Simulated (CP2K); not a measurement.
# C2H3BrO (acetyl bromide) at MNDOD

Aim: the vertical electron affinity of C2H3BrO (acetyl bromide) at MNDOD, from 2 runs. 

The results are computed with CP2K 2026.2.

2 further runs of the same task are left out: 1 that didn't finish, 1 set aside as unsound or not needed.

### 1 The molecule

C2H3BrO has 7 atoms, charge 0, and is taken as a singlet. As SMILES, `CC(=O)Br`. Geometry: relaxed at GFN2-xTB.

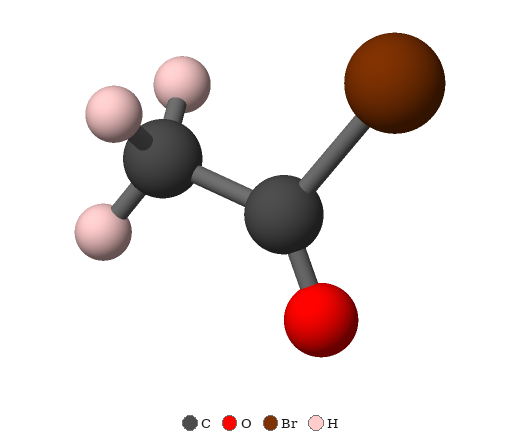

The structure, seen from a chosen angle (carbon dark grey, oxygen red, bromine brown, hydrogen pink).

### 2 Energy and forces at MNDOD

The input, job.inp:

```
&GLOBAL
   PROJECT job
   RUN_TYPE ENERGY_FORCE
   PRINT_LEVEL MEDIUM
&END GLOBAL

&FORCE_EVAL
   METHOD QS
   &DFT
      CHARGE 0
      MULTIPLICITY 1
      &QS
         METHOD MNDOD
         EPS_DEFAULT 1.0E-10
         &SE
            &COULOMB
               CUTOFF [angstrom] 50
               RC_RANGE [angstrom] 0
            &END COULOMB
            &EXCHANGE
               CUTOFF [angstrom] 50
               RC_RANGE [angstrom] 0
            &END EXCHANGE
         &END SE
      &END QS
      &POISSON
         PERIODIC NONE
         POISSON_SOLVER ANALYTIC
      &END POISSON
      &SCF
         SCF_GUESS ATOMIC
         EPS_SCF 1.0E-06
         MAX_SCF 30
         &OT ON
            MINIMIZER DIIS
            PRECONDITIONER FULL_ALL
         &END OT
         &OUTER_SCF
            EPS_SCF 1.0E-06
            MAX_SCF 5
         &END OUTER_SCF
      &END SCF
      &PRINT
         &MOMENTS
            PERIODIC F
            REFERENCE COM
            MAX_MOMENT 1
         &END MOMENTS
         &MO_CUBES
            NLUMO 3
            NHOMO -1
            WRITE_CUBE F
         &END MO_CUBES
         &HIRSHFELD OFF
         &END HIRSHFELD
      &END PRINT
   &END DFT
   &SUBSYS
      &CELL
         ABC [angstrom] 18 18.9 19.1
         PERIODIC NONE
      &END CELL
      &COORD
         C      0.315980     0.586790     0.221930
         C     -0.342110    -0.726980     0.045430
         O     -0.620590    -1.556010     0.833840
         Br    -0.787480    -1.047570    -1.860970
         H      0.554180     0.743000     1.272290
         H     -0.344200     1.376590    -0.134250
         H      1.224230     0.624170    -0.378270
      &END COORD
      &TOPOLOGY
         &CENTER_COORDINATES
         &END CENTER_COORDINATES
      &END TOPOLOGY
   &END SUBSYS
   &PRINT
      &FORCES ON
      &END FORCES
   &END PRINT
&END FORCE_EVAL
```

Run with:

```console
$ OMP_NUM_THREADS=1 cp2k.psmp job.inp > job.out
```

Standard output:

```text
CP2K| version string:                                       CP2K version 2026.2
[...]
 GLOBAL| Method name                                                        CP2K
[...]
 GLOBAL| Run type                                                   ENERGY_FORCE
[...]
                             - Atoms:                                          7
[...]
                             - Spherical basis functions:                     24
[...]
 Number of electrons:                                                         24
[...]
     1 OT DIIS     0.15E+00    0.0     0.34014913       -27.9125558347 -2.79E+01
[...]
     8 OT DIIS     0.15E+00    0.0     0.00000072       -31.9445858452 -2.85E-10
  *** SCF run converged in     8 steps ***
  Core-core repulsion energy [eV]:                           1396.67610150959058
  Core Hamiltonian energy [eV]:                             -1396.96301791965175
  Two-electron integral energy [eV]:                        -1737.93894232265052
  Electronic energy [eV]:                                   -2265.93248908097667
  Total energy [eV]:                                         -869.25638757138631
  Atomic reference energy [eV]:                               867.57058328814924
  Heat of formation [kcal/mol]:                               -38.87557338891423
[...]
 SE_DIPOLE| Moment [Debye]         -1.25827052      -2.22399771      -1.23881726
 SE_DIPOLE| Derivative [a.u.]       0.00000000       0.00000000       0.00000000
 *** WARNING in qs_scf_post_se.F:140 :: Printing of MO cube files not ***
 *** implemented for Semi-Empirical method.                           ***
 ENERGY| Total FORCE_EVAL ( QS ) energy [hartree]            -31.944585845200208
 FORCES| Atomic forces [hartree/bohr]
 FORCES|   Atom     x               y               z               |f|
 FORCES|      1  3.37562064E-03  7.46670122E-03 -1.58496218E-03   8.34616960E-03
 FORCES|      2  1.44364665E-03  2.50808849E-02 -6.93067326E-02   7.37194552E-02
 FORCES|      3 -1.97644720E-02 -5.67244018E-02  4.90838251E-02   7.75726369E-02
 FORCES|      4  1.87592951E-03 -6.90464605E-04  1.43779165E-02   1.45162094E-02
 FORCES|      5  5.91263111E-03  7.16734368E-03  1.58011927E-02   1.83305132E-02
 FORCES|      6 -9.95117634E-03  1.53486946E-02 -2.10146510E-03   1.84126178E-02
 FORCES|      7  1.71078204E-02  2.35124193E-03 -6.26977445E-03   1.83716066E-02
 FORCES| Sum    -3.74700271E-16 -6.66133815E-16 -4.78783679E-16
 FORCES| Total atomic force                                       9.01869372E-16
[...]
```

It took 0.56 s on 1 thread of Arm Neoverse V1, shared host.

### 3 The doublet anion, same level

The input, run.inp:

```
&GLOBAL
    PROJECT_NAME run
    RUN_TYPE ENERGY_FORCE
    PRINT_LEVEL MEDIUM
&END GLOBAL

&FORCE_EVAL
    METHOD Quickstep
    &DFT
        CHARGE -1
        MULTIPLICITY 2
        UNRESTRICTED_KOHN_SHAM T
        &QS
            METHOD MNDOD
            EPS_DEFAULT 1.0E-10
            &SE
                &COULOMB
                    CUTOFF [angstrom] 50
                    RC_RANGE [angstrom] 0
                &END COULOMB
                &EXCHANGE
                    CUTOFF [angstrom] 50
                    RC_RANGE [angstrom] 0
                &END EXCHANGE
            &END SE
        &END QS
        &POISSON
            PERIODIC NONE
            POISSON_SOLVER ANALYTIC
        &END POISSON
        # self-consistent field
        &SCF
            SCF_GUESS ATOMIC
            EPS_SCF 1.0E-06
            MAX_SCF 100
            ADDED_MOS 4
            &DIAGONALIZATION
                ALGORITHM STANDARD
            &END DIAGONALIZATION
            &MIXING
                METHOD DIRECT_P_MIXING
                ALPHA 0.4
            &END MIXING
        &END SCF
        # extra output
        &PRINT
            &MOMENTS
                PERIODIC F
                REFERENCE COM
                MAX_MOMENT 1
            &END MOMENTS
            &MO ON
                ENERGIES T
                OCCUPATION_NUMBERS T
                NDIGITS 6
                &EACH
                    QS_SCF 0
                &END EACH
                ADD_LAST NUMERIC
            &END MO
            &HIRSHFELD OFF
            &END HIRSHFELD
        &END PRINT
    &END DFT
    # structure
    &SUBSYS
        # vacuum box
        &CELL
            ABC 18 18.9 19.1
            PERIODIC NONE
        &END CELL
        &COORD
            C      0.315980     0.586790     0.221930
            C     -0.342110    -0.726980     0.045430
            O     -0.620590    -1.556010     0.833840
            Br    -0.787480    -1.047570    -1.860970
            H      0.554180     0.743000     1.272290
            H     -0.344200     1.376590    -0.134250
            H      1.224230     0.624170    -0.378270
        &END COORD
        &TOPOLOGY
            &CENTER_COORDINATES
            &END CENTER_COORDINATES
        &END TOPOLOGY
    &END SUBSYS
    &PRINT
        &FORCES ON
        &END FORCES
    &END PRINT
&END FORCE_EVAL
```

Run with:

```console
$ OMP_NUM_THREADS=1 cp2k.psmp -i run.inp -o run.out
```

Standard output:

```text
CP2K| version string:                                       CP2K version 2026.2
[...]
 GLOBAL| Method name                                                        CP2K
[...]
 GLOBAL| Run type                                                   ENERGY_FORCE
[...]
                             - Atoms:                                          7
[...]
                             - Spherical basis functions:                     24
[...]
 Number of electrons:                                                         13
[...]
     1 P_Mix/Diag. 0.40E+00    0.0     0.40114378       -26.4942006529 -2.65E+01
[...]
    26 DIIS/Diag.  0.70E-06    0.0     0.00000036       -31.9601984044 -2.50E-11
  *** SCF run converged in    26 steps ***
  Core-core repulsion energy [eV]:                           1396.67610150959058
  Core Hamiltonian energy [eV]:                             -1440.62429443697852
  Two-electron integral energy [eV]:                        -1651.46606797541631
  Electronic energy [eV]:                                   -2266.35732842468678
  Total energy [eV]:                                         -869.68122691509620
  Atomic reference energy [eV]:                               867.57058328814924
  Heat of formation [kcal/mol]:                               -48.67260217162330
[...]
 SE_DIPOLE| Moment [Debye]         -0.93489085      -1.98907884       0.15567993
 SE_DIPOLE| Derivative [a.u.]       0.00000000       0.00000000       0.00000000
 ENERGY| Total FORCE_EVAL ( QS ) energy [hartree]            -31.960198404448015
 FORCES| Atomic forces [hartree/bohr]
 FORCES|   Atom     x               y               z               |f|
 FORCES|      1  2.53667523E-03  2.26175752E-03  8.66331062E-03   9.30608506E-03
 FORCES|      2  1.95089123E-02  5.68241879E-02 -4.93187181E-02   7.77298009E-02
 FORCES|      3 -2.37366169E-02 -7.83602373E-02  9.05562431E-02   1.22082705E-01
 FORCES|      4 -1.50412060E-02 -1.17209822E-02 -6.20041225E-02   6.48701049E-02
 FORCES|      5  9.42674629E-03  1.34584703E-02  1.89982366E-02   2.51182596E-02
 FORCES|      6 -9.58891006E-03  1.51208760E-02 -1.40978864E-03   1.79603895E-02
 FORCES|      7  1.68943991E-02  2.41592785E-03 -5.48516110E-03   1.79260822E-02
 FORCES| Sum    -3.05311332E-16 -1.05471187E-15  1.87350135E-16
 FORCES| Total atomic force                                       1.11388160E-15
[...]
```

It took 0.32 s on 1 thread of Arm Neoverse V1, shared host.

### 4 Results

At MNDOD:

| quantity | value |
| --- | --- |
| singlet C2H3BrO: total energy | -31.94459 Eh |
| singlet C2H3BrO: dipole moment | 2.84 D |
| singlet C2H3BrO: heat of formation at this unrelaxed shape | -38.9 kcal/mol |
| singlet C2H3BrO: largest force on an atom | 3.989 eV/Å |
| doublet anion: total energy | -31.96020 Eh |
| doublet anion: HOMO energy (highest over α and β) | -0.84 eV |
| doublet anion: LUMO energy (lowest over α and β) | 6.78 eV |
| doublet anion: heat of formation at this unrelaxed shape | -48.7 kcal/mol |
| doublet anion: largest force on an atom | 6.278 eV/Å |
| vertical electron affinity (to the doublet anion) | 0.425 eV |

At fixed nuclei the extra electron is bound by 0.42 eV (9.8 kcal/mol). The largest force (singlet C2H3BrO) is 3.99 eV/Å: the shape isn't a stationary point for this species at this level. A minimal valence basis can't be trusted even for the sign of an electron affinity.
